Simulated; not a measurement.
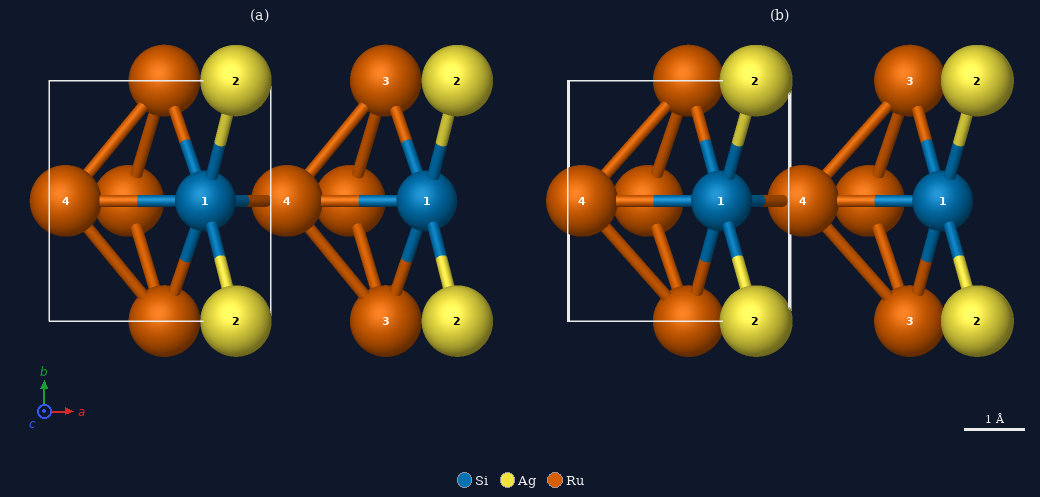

The structure of a crystal of SiAgRu$_{3}$ (built on the cubic perovskite type) before (left) and after (right) a relaxation, at one scale.

A ball-and-stick model of the cell of the calculation, repeated 2 × 1 × 1 with one cell outlined, seen along the c axis.

Case: the structure that the rattled cubic perovskite type (Pm-3m, No. 221) fell into.

Theory: DFT PBE, scalar-relativistic, plane waves, PAW.

Input file:
```yaml
crystal:
  lattice:
    - [3.9984605856, 0.0, 0.0]
    - [0.0, 4.018555798, 0.0]
    - [-1.945675524, 0.0, 4.7386305851]
  atoms:
    - { symbol: Si, position: [0.7055277848, 0.5, 0.6883372216] }
    - { symbol: Ag, position: [0.8431811102, 0.0, 0.9967381966] }
    - { symbol: Ru, position: [0.5201443679, 0.0, 0.3844319878] }
    - { symbol: Ru, position: [0.073616774, 0.5, 0.421008817] }
    - { symbol: Ru, position: [0.3575299633, 0.5, 0.0094837772] }
basis:
  ecutwfc: 420
kpoints:
  mp_grid: { grid: [10, 10, 8] }
hamiltonian:
  xc: pbe
scf:
  occupations: { method: gaussian, width: 0.1 }
output:
  forces: true
  stress: true
  eigenvalues: true
relax:
  adjacent_minimum: "off"
  f_tol: 0.01
  max_steps: 80
  cell: { stress_tol: 0.05 }
```

Launched with:
```bash
dft run input.yaml --threads 1 --pin off --max-ram 2560MiB --backend cpu --events-out ev --progress --plain --runs-dir out
```

### Describe what moved and what it gained.

The run was cut off at its time limit before the relaxation converged, so the last structure is only a point on the way. The largest move relative to the cell is that of Ru3, 0.097 Å roughly along +a. Largest moves by element: Ru 0.097 Å, Si 0.049 Å, Ag 0.022 Å. The drawn cell changes at constant volume: a 3.998 → 4.005 Å (+0.2 %), b 4.019 → 4.018 Å (0.0 %), c 5.123 → 5.137 Å (+0.3 %), β 112.3° → 113.0°. Some distances before and after: Ru3–Ru4 2.741 → 2.852 Å, Ru3–Ru4 (another image) 2.942 → 2.835 Å, Ru4–Ru5 2.748 → 2.797 Å, Ru4–Ru5 (another image) 2.838 → 2.792 Å. Bond angles that change, for instance: Si1–Ru3–Ru4 126.8° → 121.9°, Ru4–Ru3–Ru4 94.3° → 89.6°, Ru4–Ru3–Ru5 127.6° → 125.0°. The space group stays Pm (No. 6). After 7 geometry steps the energy has fallen by 0.4 meV per atom. The largest force component goes from 0.044 to 0.01 eV/Å. The pressure goes from 0.00 to −0.10 GPa.

Cost: the PBE cell relaxation behind this (5 atoms in its input) was stopped at its time limit after 12 min of wall time on one thread of Arm Neoverse V1, with a peak memory of 0.8 GiB. The host was shared with other jobs. The program was a development build.
